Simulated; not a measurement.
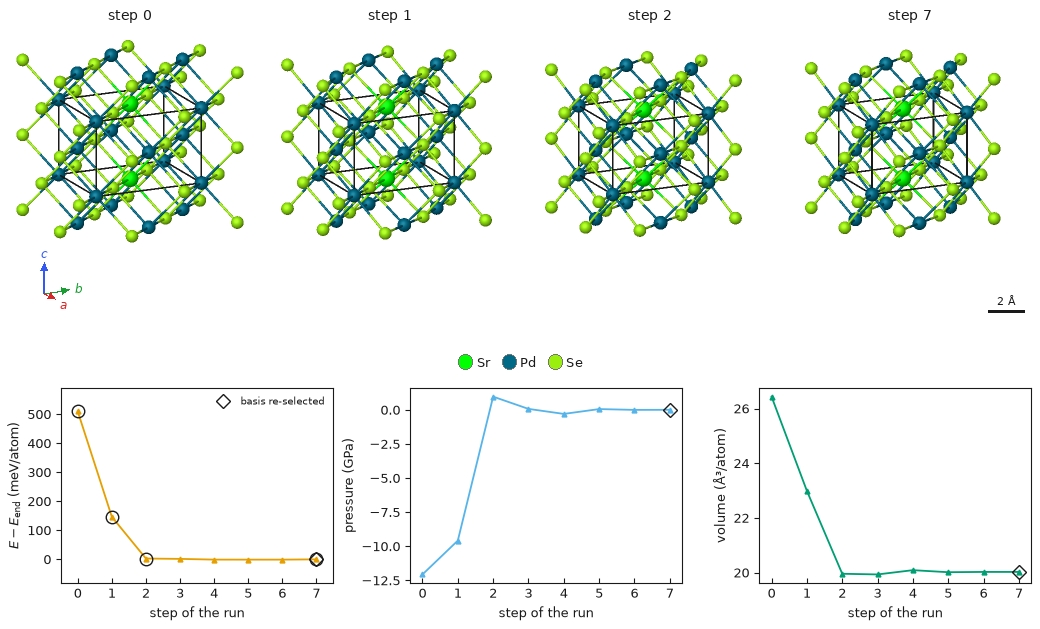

Frames of a relaxation of crystalline SrPd3Se4 (built on the CaCd3O4-65 type type), marked on the history of the run. A ball-and-stick model of the cell of the calculation, seen slightly off an axis.

Method: DFT, PBEsol, plane waves, PAW.

The input:
```yaml
crystal:
  lattice:
    - [4.19173781, -5.95240091, 0.0]
    - [4.19173781, 5.95240091, 0.0]
    - [0.0, 0.0, 4.23804628]
  atoms:
    - { symbol: Sr, position: [0.5, 0.5, 0.0] }
    - { symbol: Pd, position: [0.0, 0.5, 0.5] }
    - { symbol: Pd, position: [0.5, 0.0, 0.5] }
    - { symbol: Pd, position: [0.0, 0.0, 0.0] }
    - { symbol: Se, position: [0.24944167, 0.75055833, 0.0] }
    - { symbol: Se, position: [0.7485344, 0.7485344, 0.5] }
    - { symbol: Se, position: [0.2514656, 0.2514656, 0.5] }
    - { symbol: Se, position: [0.75055833, 0.24944167, 0.0] }
kpoints:
  mp_grid: { grid: [4, 4, 6] }
hamiltonian:
  xc: pbesol
scf:
  occupations: { method: fermi_dirac, width: 0.03 }
relax:
  f_tol: 0.01
  cell: {}
  max_steps: 120
output:
  write_density: true
  write_potential: true
  elf: true
  volumetric_format: npy
```

Command:
```bash
dft run input.yaml --threads 4 --pin off --max-ram 4608MiB --backend cpu --events-out ev --progress --plain --runs-dir out
```

### Describe the path.

The largest moves relative to the cell, 0.30 Å, are those of Se6 and Se7. Se6 goes along [1 1 0]. Pd and Sr stay in place. The volume changes by −24.2 %, with a = b 7.280 → 6.582 Å (−9.6 %), c 4.238 → 3.939 Å (−7.0 %), γ 109.7° → 110.1°. Some distances before and after: Se6–Se7 4.216 → 3.196 Å, Pd4–Se5 2.970 → 2.466 Å, Pd4–Se6 2.989 → 2.537 Å, Pd2–Se6 2.976 → 2.713 Å. Among the angles between lasting bonds that change: Pd2–Se6–Pd3 179.5° → 167.9°, Se6–Pd4–Se6 90.3° → 101.9°, Pd4–Se6–Pd4 90.3° → 101.9°. The space group stays Cmmm (No. 65). The energy falls by 510 meV per atom in 6 accepted moves (7 points after the start). The largest force component goes from 1.8 to 0.0021 eV/Å. The pressure goes from −12.06 to 0.01 GPa. The SCF was repeated once at an unchanged geometry on a basis and grid sized afresh for the cell, which shifted the energy by 0.9 meV per atom at most. The run took 65 s on 4 threads of Arm Neoverse V1 (shared host), peak memory 0.9 GiB. Energy changes below include the shifts from bases selected anew. From step 0 to 1: Se atoms move most (0.18 Å), volume −13.0 %, energy −363 meV per atom. From step 1 to 2: Se atoms move most (0.16 Å), volume −13.2 %, energy −144 meV per atom. From step 2 to 7: Se atoms move most (0.03 Å), volume +0.3 %, energy −2.9 meV per atom.

```tsv
step	E − E(0), meV/atom	largest force component, eV/Å	pressure, GPa	volume, Å³/atom	note
0	0.00	1.7686	-12.06	26.436	
1	-363.10	1.3243	-9.58	22.990	
2	-506.86	0.4487	0.97	19.960	
3	-508.15	0.3836	0.08	19.935	
4	-510.58	0.0266	-0.29	20.092	
5	-510.65	0.0099	0.06	20.017	
6	-510.66	0.0022	0.00	20.027	
7	-509.71	0.0021	0.01	20.027	same geometry, new basis
```
